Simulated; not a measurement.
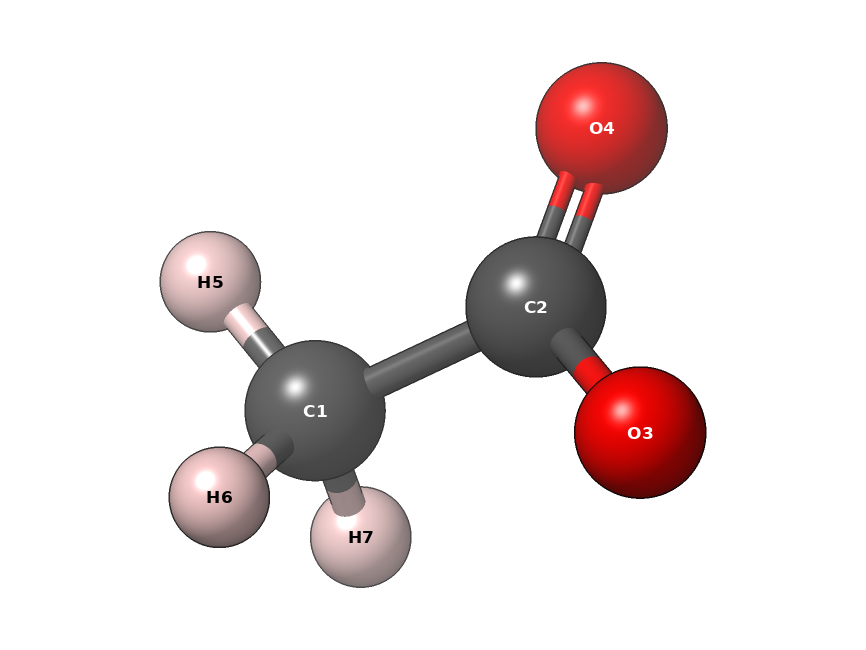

Simulated data, not a measurement (program: the program).

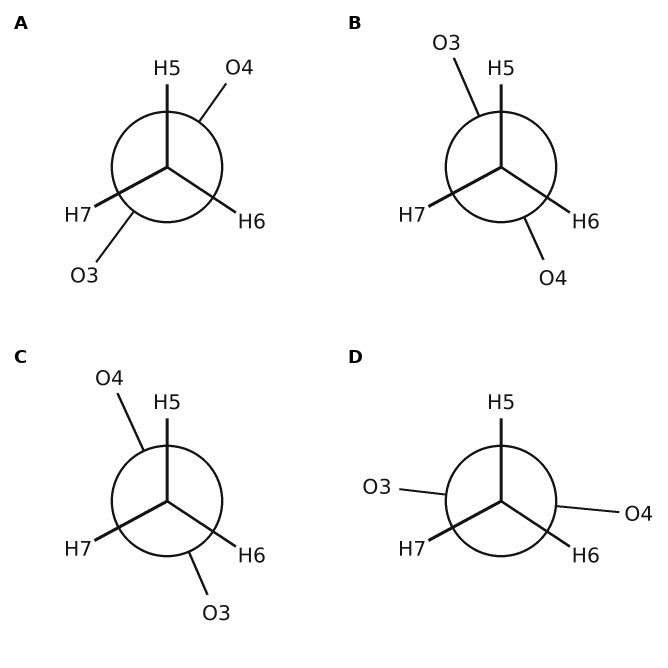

Atoms fade into the background with distance from the viewer. Bonds that would overlap in a projection are set slightly apart. Charge −1, singlet. Geometry: moved along internal coordinates away from the minimum.

Question: Which Newman projection shows the view along C1–C2, with C1 in front?

Answer: C. The torsion angle H5–C1–C2–O3 is 157°, antiperiplanar (anti).

The run behind this (7 atoms in its input) took 2.5 s of wall time on 2 threads (processor not recorded). The program was a development build.
